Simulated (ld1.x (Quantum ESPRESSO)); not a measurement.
# Pseudopotential generation for antimony: PAW, LDA (PW92)

Aim: build the potential from the settings below, then test how well it stands in for the atom: other configurations, scattering, ghost states and the plane-wave cutoff that it needs.

Program: ld1.x (Quantum ESPRESSO) 7.5. Reference atom: LDA (PW92), scalar-relativistic, spherical and spin-unpolarised. All values are calculated.

15 further runs of the same task are left out: 9 that didn't finish, 6 set aside as unsound or not needed.

**1. The atom and the settings**

The settings as typed:

```json
{
 "element": "antimony (Sb, Z = 51)",
 "type": "PAW",
 "frozen core": "[Kr]",
 "valence charge": "15",
 "reference configuration": "4d10 5s2 5p3",
 "partial waves": "5s (bound): rcut 1.25, rcutus 1.75 bohr; 5s channel at -0.4 Ry: rcut 1.25, rcutus 1.75 bohr; 5p (bound): rcut 2.25, rcutus 2.50 bohr; 5p channel at 0.25 Ry: rcut 2.25, rcutus 2.50 bohr; 4d (bound): rcut 1.15, rcutus 1.25 bohr; 4d channel at -1.25 Ry: rcut 1.15, rcutus 1.25 bohr",
 "local potential": "all-electron potential smoothed inside 1.10 bohr (lloc = -1)",
 "core correction": "Bessel-smoothed model core inside 0.95 bohr",
 "augmentation charge": "PSQ, inside the norm-conserving radii"
}
```

An earlier all-electron run gives the scale for the radii.

All-electron outer shells of the reference configuration (LDA (PW92), scalar-relativistic, ld1.x):

| shell | level (eV) | outermost node (bohr) | outermost maximum (bohr) |
| --- | --- | --- | --- |
| 4s | -148.50 | 0.39 | 0.73 |
| 4p | -101.61 | 0.39 | 0.76 |
| 4d | -33.56 | 0.38 | 0.84 |
| 5s | -13.09 | 0.95 | 1.88 |
| 5p | -4.99 | 1.04 | 2.32 |

**2. Generation**

File Sb.in:

```
 &input
   title='Sb', zed=51., rel=1, dft='PW', iswitch=3,
   config='[Kr] 4d10 5s2 5p3',
   nld=3, rlderiv=2.70, eminld=-4.0, emaxld=5.0, deld=0.02
 /
 &inputp
   pseudotype=3, lpaw=.true., tm=.true., lloc=-1, rcloc=1.10,
   nlcc=.true., new_core_ps=.true., rcore=0.95,
   which_augfun='PSQ', rmatch_augfun_nc=.true.,
   file_pseudopw='Sb.UPF', file_wfcaegen='ae.wfc', file_wfcncgen='nc.wfc', file_beta='beta', file_chi='chi', file_wfcusgen='us.wfc'
 /
6
5S  1  0   2.00   0.00  1.25  1.75  0.0
5S  1  0   0.00  -0.40  1.25  1.75  0.0
5P  2  1   3.00   0.00  2.25  2.50  0.0
5P  2  1   0.00   0.25  2.25  2.50  0.0
4D  3  2  10.00   0.00  1.15  1.25  0.0
4D  3  2   0.00  -1.25  1.15  1.25  0.0
 &test
   configts(1)='4d10 5s2 5p3'
 /
```

The run is started by

```console
$ ld1.x < Sb.in > Sb.out
```

Output in Sb.out (without the banner and most projector matrices):

```text
     Program LD1 v.7.5
     --------------------------- All-electron run ----------------------------

     Sb
     scalar relativistic calculation

     atomic number is 51.00
     dft =PW   lsd =0 sic =0 latt =0  beta=0.20 tr2=1.0E-14
     Exchange-correlation= PW
                           (   1   4   0   0   0   0   0)
     mesh =1243 r(mesh) =  98.80758 a.u. xmin = -7.00 dx = 0.01250
     1 Ry =  13.60569312 eV, c = 137.03599908

     n l     nl                  e(Ry)          e(Ha)          e(eV)
     1 0     1S 1( 2.00)     -2224.8633     -1112.4317    -30270.8078
     2 0     2S 1( 2.00)      -338.6274      -169.3137     -4607.2603
     2 1     2P 1( 6.00)      -304.1820      -152.0910     -4138.6070
     3 0     3S 1( 2.00)       -66.3499       -33.1749      -902.7364
     3 1     3P 1( 6.00)       -55.1207       -27.5603      -749.9548
     4 0     4S 1( 2.00)       -10.9142        -5.4571      -148.4955
     4 1     4P 1( 6.00)        -7.4679        -3.7340      -101.6061
     3 2     3D 1(10.00)       -37.9340       -18.9670      -516.1182
     4 2     4D 1(10.00)        -2.4665        -1.2332       -33.5583
     5 0     5S 1( 2.00)        -0.9618        -0.4809       -13.0853
     5 1     5P 1( 3.00)        -0.3670        -0.1835        -4.9927

     final scf error:  8.4E-15 reached in  36 iterations

     Etot =  -12951.934647 Ry,   -6475.967323 Ha, -176220.048155 eV

     Ekin =   13543.010712 Ry,    6771.505356 Ha,  184262.047709 eV
     Encl =  -31335.942556 Ry,  -15667.971278 Ha, -426347.218133 eV
     Eh   =    5170.143085 Ry,    2585.071543 Ha,   70343.380223 eV
     Exc  =    -329.145889 Ry,    -164.572944 Ha,   -4478.257954 eV

     normalization and overlap integrals

     s(1S/1S) =  1.000000  <r> =   0.0284  <r2> =    0.0011  r(max) =   0.0184
     s(2S/2S) =  1.000000  <r> =   0.1227  <r2> =    0.0178  r(max) =   0.1034
     s(2P/2P) =  1.000000  <r> =   0.1072  <r2> =    0.0140  r(max) =   0.0826
     s(3S/3S) =  1.000000  <r> =   0.3311  <r2> =    0.1253  r(max) =   0.2991
     s(3P/3P) =  1.000000  <r> =   0.3292  <r2> =    0.1257  r(max) =   0.2954
     s(4S/4S) =  1.000000  <r> =   0.7907  <r2> =    0.7076  r(max) =   0.7266
     s(4P/4P) =  1.000000  <r> =   0.8524  <r2> =    0.8303  r(max) =   0.7639
     s(3D/3D) =  1.000000  <r> =   0.3057  <r2> =    0.1108  r(max) =   0.2449
     s(4D/4D) =  1.000000  <r> =   1.0318  <r2> =    1.2596  r(max) =   0.8442
     s(5S/5S) =  1.000000  <r> =   2.2153  <r2> =    5.5935  r(max) =   1.8789
     s(5P/5P) =  1.000000  <r> =   2.9039  <r2> =    9.8264  r(max) =   2.3237

     ------------------------ End of All-electron run ------------------------

     --------------------- Generating PAW atomic setup --------------------

      Generating local potential from pseudized AE potential:
      Matching radius rcloc =   1.1000

      Local pseudo, rcloc= 1.098 Estimated cut-off energy=    20.68 Ry

      Computing core charge for nlcc:

       r > 0.96 : true rho core
      Core charge pseudized with two Bessel functions
      Integrated core pseudo-charge :  12.57
      Wfc-us  5S rcutus= 1.765  Estimated cut-off energy=    13.83 Ry
      Wfc-us  5S rcutus= 1.765  Estimated cut-off energy=    14.52 Ry
      Wfc-us  5P rcutus= 2.505  Estimated cut-off energy=    12.10 Ry
      Wfc-us  5P rcutus= 2.505  Estimated cut-off energy=    13.38 Ry
      Wfc-us  4D rcutus= 1.244  Estimated cut-off energy=    75.37 Ry
      Wfc-us  4D rcutus= 1.244  Estimated cut-off energy=    81.03 Ry

     Required augmentation: PSQ   radius:    2.500000

     Q pseudized with Bessel functions
     Expected ecutrho=     321.1583 due to l1=  2   l2=  2

     Estimated PAW energy = -464.504729 Ryd

     The PAW screened D coefficients
     1.23725     1.19557     0.00000     0.00000     0.00000     0.00000
     1.19557     1.15519     0.00000     0.00000     0.00000     0.00000
     0.00000     0.00000     1.00552     0.89340     0.00000     0.00000
     0.00000     0.00000     0.89340     0.79654     0.00000     0.00000
     0.00000     0.00000     0.00000     0.00000    -0.24082    -0.12970
     0.00000     0.00000     0.00000     0.00000    -0.12970    -0.06277

     The PAW descreened D coefficients (US)
     2.72231     2.54719     0.00000     0.00000     0.00000     0.00000
     2.54719     2.38378     0.00000     0.00000     0.00000     0.00000
     0.00000     0.00000     0.54736     0.31683     0.00000     0.00000
     0.00000     0.00000     0.31683     0.15283     0.00000     0.00000
     0.00000     0.00000     0.00000     0.00000     3.31773     2.11771
     0.00000     0.00000     0.00000     0.00000     2.11771     1.36943

     ------------------- End of pseudopotential generation -------------------

     [... the all-electron block is printed once more ...]


     Computing logarithmic derivative in   2.71677
     Computing logarithmic derivative in   2.71677
     Computing the partial wave expansion
     R is outside the sphere for l=    0 j= 0.00
     R is outside the sphere for l=    0 j= 0.00
     R is outside the sphere for l=    1 j= 0.00
     R is outside the sphere for l=    1 j= 0.00
     R is outside the sphere for l=    2 j= 0.00
     R is outside the sphere for l=    2 j= 0.00

     ---------------------- Testing the pseudopotential ----------------------

     Sb
     scalar relativistic calculation

     atomic number is 51.00   valence charge is 15.00
     dft = SLA  PW   NOGX NOGC   lsd =0 sic =0 latt =0  beta=0.20 tr2=1.0E-14
     mesh =1243 r(mesh) =  98.80758 xmin = -7.00 dx = 0.01250

     n l     nl             e AE (Ry)        e PS (Ry)    De AE-PS (Ry)
     3 2     4D   1(10.00)       -2.46649       -2.46652        0.00003
     1 0     5S   1( 2.00)       -0.96175       -0.96176        0.00001
     2 1     5P   1( 3.00)       -0.36695       -0.36695        0.00000

     eps = 4.0E-15  iter =  4

     Etot =  -12951.934647 Ry,   -6475.967323 Ha, -176220.048155 eV
     Etotps =  -464.504908 Ry,    -232.252454 Ha,   -6319.911230 eV

     Ekin =     295.912250 Ry,     147.956125 Ha,    4026.091264 eV
     Encl =    -571.823247 Ry,    -285.911624 Ha,   -7780.051623 eV
     Ehrt =     140.551921 Ry,      70.275961 Ha,    1912.306308 eV
     Ecxc =    -329.145832 Ry,    -164.572916 Ha,   -4478.257179 eV
     (Ecc =     -27.451260 Ry,     -13.725630 Ha,    -373.493421 eV)

     ---------------------- End of pseudopotential test ----------------------
```

It took 2.6 s on 1 thread of Neoverse-V1, shared host. (Generation and the later configuration tests together.)

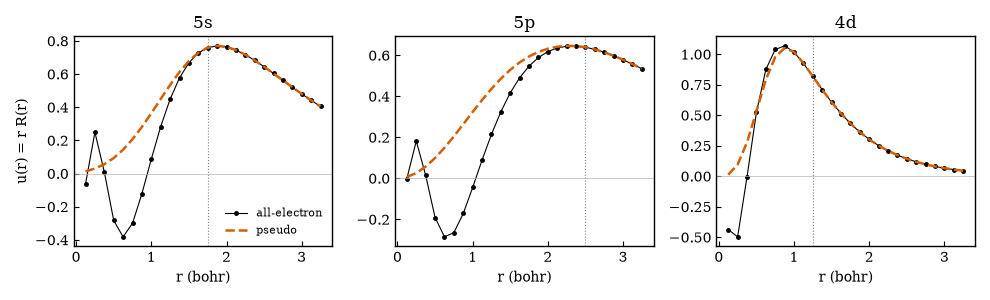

All-electron and pseudo partial waves (5s, 5p, 4d), with the matching radii dotted. The curves join 26 sampled radii, too few to resolve the innermost nodes.

**3. Transferability test**

File Sb.test.in:

```
 &input
   title='Sb', zed=51., rel=1, dft='PW', iswitch=2,
   config='[Kr] 4d10 5s2 5p3'
 /
 &test
   file_pseudo='Sb.UPF', nconf=10,
   configts(1)='4d10 5s2 5p3',
   configts(2)='4d10 5s2 5p2',
   configts(3)='4d10 5s2 5p1',
   configts(4)='4d10 5s2 5p0',
   configts(5)='4d10 5s1 5p4',
   configts(6)='4d9 5s2 5p3',
   configts(7)='4d10 5s1 5p0',
   configts(8)='4d10 5s2 5p2.5',
   configts(9)='4d10 5s2 5p3', lsdts(9)=1,
   configts(10)='4d10 5s2 5p2', lsdts(10)=1
 /
```

The run is started by

```console
$ ld1.x < Sb.test.in > Sb.test.out
```

Sb.test.out, the pseudopotential blocks:

```text
     ---------------------- Testing the pseudopotential ----------------------

     Sb
     scalar relativistic calculation

     atomic number is 51.00   valence charge is 15.00
     dft =SLA  PW   NOGX NOGC   lsd =0 sic =0 latt =0  beta=0.20 tr2=1.0E-14
     mesh =1243 r(mesh) =  98.80758 xmin = -7.00 dx = 0.01250

     n l     nl             e AE (Ry)        e PS (Ry)    De AE-PS (Ry)
     3 2     4D   1(10.00)       -2.46649       -2.46652        0.00003
     1 0     5S   1( 2.00)       -0.96175       -0.96176        0.00001
     2 1     5P   1( 3.00)       -0.36695       -0.36695        0.00000

     eps = 4.0E-15  iter =  4

     Etot =  -12951.934647 Ry,   -6475.967323 Ha, -176220.048155 eV
     Etotps =  -464.504908 Ry,    -232.252454 Ha,   -6319.911230 eV

     Ekin =     295.912250 Ry,     147.956125 Ha,    4026.091264 eV
     Encl =    -571.823247 Ry,    -285.911624 Ha,   -7780.051623 eV
     Ehrt =     140.551921 Ry,      70.275961 Ha,    1912.306308 eV
     Ecxc =    -329.145832 Ry,    -164.572916 Ha,   -4478.257179 eV
     (Ecc =     -27.451260 Ry,     -13.725630 Ha,    -373.493421 eV)

     ---------------------- End of pseudopotential test ----------------------

     ---------------------- Testing the pseudopotential ----------------------

     Sb
     [...]
     n l     nl             e AE (Ry)        e PS (Ry)    De AE-PS (Ry)
     3 2     4D   1(10.00)       -3.09424       -3.09425        0.00002
     1 0     5S   1( 2.00)       -1.54004       -1.54017        0.00013
     2 1     5P   1( 2.00)       -0.89873       -0.89868       -0.00005

     eps = 8.7E-16  iter = 10

     Etot =  -12951.308826 Ry,   -6475.654413 Ha, -176211.533425 eV
     Etotps =  -463.878937 Ry,    -231.939468 Ha,   -6311.394462 eV
     dEtot_ae =       0.625821 Ry
     dEtot_ps =       0.625971 Ry,   Delta E=      -0.000150 Ry

     [...]
     ---------------------- End of pseudopotential test ----------------------

     ---------------------- Testing the pseudopotential ----------------------

     Sb
     [...]
     n l     nl             e AE (Ry)        e PS (Ry)    De AE-PS (Ry)
     3 2     4D   1(10.00)       -3.82131       -3.82167        0.00036
     1 0     5S   1( 2.00)       -2.19149       -2.19186        0.00037
     2 1     5P   1( 1.00)       -1.49989       -1.49965       -0.00024

     eps = 1.9E-15  iter = 10

     Etot =  -12950.114663 Ry,   -6475.057331 Ha, -176195.286008 eV
     Etotps =  -462.684568 Ry,    -231.342284 Ha,   -6295.144246 eV
     dEtot_ae =       1.819984 Ry
     dEtot_ps =       1.820340 Ry,   Delta E=      -0.000355 Ry

     [...]
     ---------------------- End of pseudopotential test ----------------------

     ---------------------- Testing the pseudopotential ----------------------

     Sb
     [...]
     n l     nl             e AE (Ry)        e PS (Ry)    De AE-PS (Ry)
     3 2     4D   1(10.00)       -4.62681       -4.62815        0.00135
     1 0     5S   1( 2.00)       -2.89550       -2.89631        0.00081
     2 1     5P   1( 0.00)       -2.15025       -2.14955       -0.00069

     eps = 3.0E-15  iter = 11

     Etot =  -12948.293384 Ry,   -6474.146692 Ha, -176170.506251 eV
     Etotps =  -460.863170 Ry,    -230.431585 Ha,   -6270.362869 eV
     dEtot_ae =       3.641263 Ry
     dEtot_ps =       3.641737 Ry,   Delta E=      -0.000475 Ry

     [...]
     ---------------------- End of pseudopotential test ----------------------

     ---------------------- Testing the pseudopotential ----------------------

     Sb
     [...]
     n l     nl             e AE (Ry)        e PS (Ry)    De AE-PS (Ry)
     3 2     4D   1(10.00)       -2.56824       -2.56937        0.00112
     1 0     5S   1( 1.00)       -1.02084       -1.02040       -0.00045
     2 1     5P   1( 4.00)       -0.40867       -0.40873        0.00006

     eps = 9.1E-15  iter = 13

     Etot =  -12951.331077 Ry,   -6475.665538 Ha, -176211.836166 eV
     Etotps =  -463.901630 Ry,    -231.950815 Ha,   -6311.703220 eV
     dEtot_ae =       0.603570 Ry
     dEtot_ps =       0.603278 Ry,   Delta E=       0.000293 Ry

     [...]
     ---------------------- End of pseudopotential test ----------------------

     ---------------------- Testing the pseudopotential ----------------------

     Sb
     [...]
     n l     nl             e AE (Ry)        e PS (Ry)    De AE-PS (Ry)
     3 2     4D   1( 9.00)       -3.55964       -3.57949        0.01986  !
     1 0     5S   1( 2.00)       -1.70307       -1.70506        0.00199
     2 1     5P   1( 3.00)       -1.00696       -1.00741        0.00045

     eps = 5.8E-15  iter = 19

     Etot =  -12948.935724 Ry,   -6474.467862 Ha, -176179.245733 eV
     Etotps =  -461.495853 Ry,    -230.747926 Ha,   -6278.970948 eV
     dEtot_ae =       2.998923 Ry
     dEtot_ps =       3.009055 Ry,   Delta E=      -0.010132 Ry

     [...]
     ---------------------- End of pseudopotential test ----------------------

     ---------------------- Testing the pseudopotential ----------------------

     Sb
     [...]
     n l     nl             e AE (Ry)        e PS (Ry)    De AE-PS (Ry)
     3 2     4D   1(10.00)       -5.59205       -5.59813        0.00609  !
     1 0     5S   1( 1.00)       -3.69783       -3.69979        0.00196
     2 1     5P   1( 0.00)       -2.89028       -2.89060        0.00032

     eps = 8.6E-15  iter = 11

     Etot =  -12944.999662 Ry,   -6472.499831 Ha, -176125.692882 eV
     Etotps =  -457.567526 Ry,    -228.783763 Ha,   -6225.523347 eV
     dEtot_ae =       6.934985 Ry
     dEtot_ps =       6.937381 Ry,   Delta E=      -0.002397 Ry

     [...]
     ---------------------- End of pseudopotential test ----------------------

     ---------------------- Testing the pseudopotential ----------------------

     Sb
     [...]
     n l     nl             e AE (Ry)        e PS (Ry)    De AE-PS (Ry)
     3 2     4D   1(10.00)       -2.76603       -2.76603       -0.00001
     1 0     5S   1( 2.00)       -1.23998       -1.24003        0.00005
     2 1     5P   1( 2.50)       -0.62256       -0.62255       -0.00001

     eps = 5.9E-15  iter =  9

     Etot =  -12951.688274 Ry,   -6475.844137 Ha, -176216.696077 eV
     Etotps =  -464.258475 Ry,    -232.129237 Ha,   -6316.558336 eV
     dEtot_ae =       0.246373 Ry
     dEtot_ps =       0.246433 Ry,   Delta E=      -0.000060 Ry

     [...]
     ---------------------- End of pseudopotential test ----------------------

     ---------------------- Testing the pseudopotential ----------------------

     Sb
     [...]
     n l     nl             e AE (Ry)        e PS (Ry)    De AE-PS (Ry)
     3 2     4D   1( 5.00)       -2.45981       -2.45997        0.00016
     1 0     5S   1( 1.00)       -0.99905       -0.99905       -0.00000
     2 1     5P   1( 3.00)       -0.40573       -0.40573       -0.00000
     3 2     4D   2( 5.00)       -2.43788       -2.43800        0.00012
     1 0     5S   2( 1.00)       -0.88407       -0.88412        0.00006
     2 1     5P   2( 0.00)       -0.28995       -0.28997        0.00002

     eps = 1.0E-15  iter =  9

     Etot =  -12952.020027 Ry,   -6476.010014 Ha, -176221.209816 eV
     Etotps =  -464.590297 Ry,    -232.295148 Ha,   -6321.073008 eV
     dEtot_ae =      -0.085381 Ry
     dEtot_ps =      -0.085389 Ry,   Delta E=       0.000009 Ry

     [...]
     ---------------------- End of pseudopotential test ----------------------

     ---------------------- Testing the pseudopotential ----------------------

     Sb
     [...]
     n l     nl             e AE (Ry)        e PS (Ry)    De AE-PS (Ry)
     3 2     4D   1( 5.00)       -3.09615       -3.09624        0.00010
     1 0     5S   1( 1.00)       -1.57594       -1.57605        0.00011
     2 1     5P   1( 2.00)       -0.93598       -0.93593       -0.00006
     3 2     4D   2( 5.00)       -3.07852       -3.07858        0.00006
     1 0     5S   2( 1.00)       -1.48515       -1.48534        0.00018
     2 1     5P   2( 0.00)       -0.84160       -0.84157       -0.00003

     eps = 8.1E-15  iter = 13

     Etot =  -12951.355311 Ry,   -6475.677656 Ha, -176212.165891 eV
     Etotps =  -463.925416 Ry,    -231.962708 Ha,   -6312.026844 eV
     dEtot_ae =       0.579336 Ry
     dEtot_ps =       0.579492 Ry,   Delta E=      -0.000156 Ry

     [...]
     ---------------------- End of pseudopotential test ----------------------
```

Excitation and ionisation energies from 4d10 5s2 5p3, with the error of the potential. Spin-polarised rows fill open shells by Hund's rule and count from the unpolarised reference.

| valence configuration | charge | ΔE all-electron (eV) | error AE − PS (meV) |
| --- | --- | --- | --- |
| 4d10 5s2 5p2 | +1 | 8.515 | -2.0 |
| 4d10 5s2 5p1 | +2 | 24.762 | -4.8 |
| 4d10 5s2 5p0 | +3 | 49.542 | -6.5 |
| 4d10 5s1 5p4 | 0 | 8.212 | +4.0 |
| 4d9 5s2 5p3 | +1 | 40.802 | -138 |
| 4d10 5s1 5p0 | +4 | 94.355 | -33 |
| 4d10 5s2 5p2.5 | +0.5 | 3.352 | -0.8 |
| 4d10 5s2 5p3 (spin-polarised) | 0 | -1.162 | +0.1 |
| 4d10 5s2 5p2 (spin-polarised) | +1 | 7.882 | -2.1 |

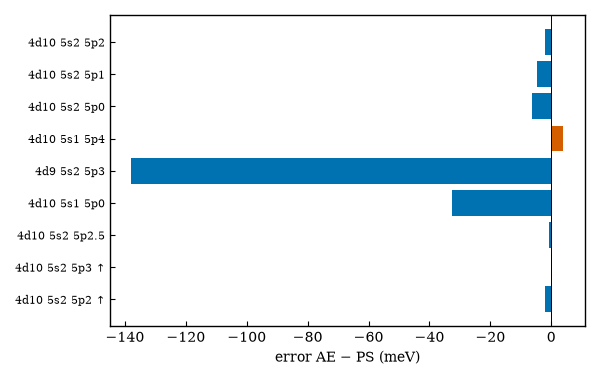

Error of the potential in each test configuration; ↑ marks spin-polarised tests.

**4. Logarithmic derivatives**

Taken from the files of the generation run. The phase is arctan(r·u′/u) with u = r·R, unwrapped, with energies in Ry. A pole is an energy at which the radial function vanishes at the test radius. The pseudo phase is shifted by a multiple of π to meet the all-electron one at the reference energy. Levels narrower than the energy grid can be missing from the poles. The last column is the largest difference on the grid between −1 and +1 Ry.

| channel | radius (bohr) | reference (Ry) | poles AE | poles PS | window around the reference with phases within 0.05 rad (Ry) | largest difference near zero (rad) |
| --- | --- | --- | --- | --- | --- | --- |
| s | 2.72 | -0.96 | -0.01 | -0.01 | below 2.8 | 0.000 |
| p | 2.72 | -0.37 | 1.20 | 1.20 | below 3.9 | 0.000 |
| d | 2.72 | -2.47 | -2.43, 3.35 | -2.43, 3.34 | the whole range | 0.002 |

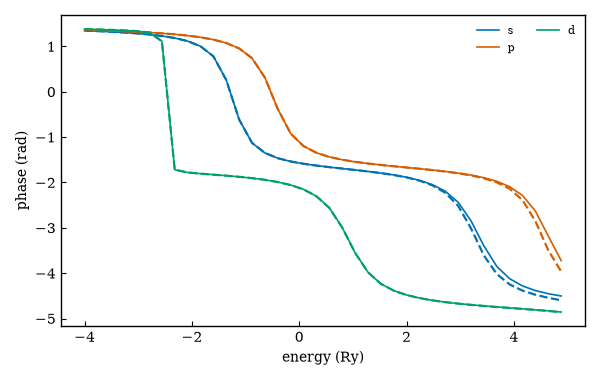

Phases by channel: all-electron solid, pseudo dashed.

**5. Plane-wave convergence, by spherical Bessel functions**

This step uses the generator's waves and projectors in a separate script. Basis: spherical Bessel functions vanishing at 20 bohr, q² up to the cutoff; potential fixed at the reference.

All-electron valence levels (Ry): 5s -0.9617, 5p -0.3669, 4d -2.4665. The lowest levels of each channel (Ry) by cutoff; the last column sums, over occupied levels, occupation times the distance from the level at 400 Ry. A positive value at high cutoff is not a bound level.

```
cutoff (Ry)      s #1     s #2      p #1     p #2     d #1    f #1  Σ f·Δε (mRy)
          8   -4.6197  -0.9070   -0.3663   0.0263  -0.0850  0.1109       23927.2
         15  -10.8623  -0.9609   -0.3669   0.0263  -0.4835  0.1109       19832.6
         30  -16.3067  -0.9617   -4.5105  -0.3670  -1.6126  0.1109        8540.1
         45  -18.5807  -0.9617   -9.0838  -0.3670  -2.3180  0.1109        1485.3
         60  -19.1817  -0.9618  -10.5050  -0.3670  -2.4579  0.1109          86.1
         90  -19.3883  -0.9618  -11.1682  -0.3670  -2.4654  0.1109          11.2
        100  -19.4050  -0.9618  -11.2156  -0.3670  -2.4659  0.1109           7.0
        140  -19.4165  -0.9618  -11.2425  -0.3670  -2.4664  0.1109           1.3
        160  -19.4167  -0.9618  -11.2440  -0.3670  -2.4665  0.1109           0.9
        200  -19.4171  -0.9618  -11.2443  -0.3670  -2.4665  0.1109           0.3
        400  -19.4172  -0.9618  -11.2443  -0.3670  -2.4665  0.1109           0.0
```

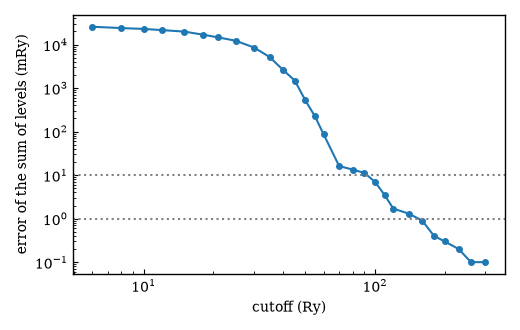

Occupation-weighted error of the valence levels against the cutoff; the dotted lines mark 10 and 1 mRy.

The sum stays within 10 mRy from 100 Ry and within 1 mRy from 160 Ry. The sum leaves out empty levels, which can need more. Ghost test: ghost states, bound below the all-electron valence or empty levels of the same l: s at -264.2 eV, p at -153.0 eV.

**6. Results**

```
                                                quantity                             value
               cutoffs for 10 and 1 mRy, occupied levels                 100 Ry and 160 Ry
                                            bound ghosts  s at -264.18 eV, p at -152.99 eV
         largest test error (AE − PS), unpolarised tests         -138 meV, for 4d9 5s2 5p3
largest phase difference near zero energy, channels read                         0.002 rad
         lowest eigenvalue of the overlap (Bessel basis)                         0.265 (p)
               density cutoff estimated by the generator                            321 Ry
```

In words: A bound ghost (s, p) makes it unfit for use: electrons can fall into a state that the atom doesn't have. The worst unpolarised test, 4d9 5s2 5p3, is off by 138 meV on 40.8 eV; by total energies transferability rates as poor. By its cutoff, 100 Ry for the looser tolerance, it is hard. The slowest occupied level is 4d: taken alone it needs 100 Ry to come within 1 mRy, against 15 Ry for 5s. Near zero energy the phases of the channels with partial waves agree within 0.002 rad.
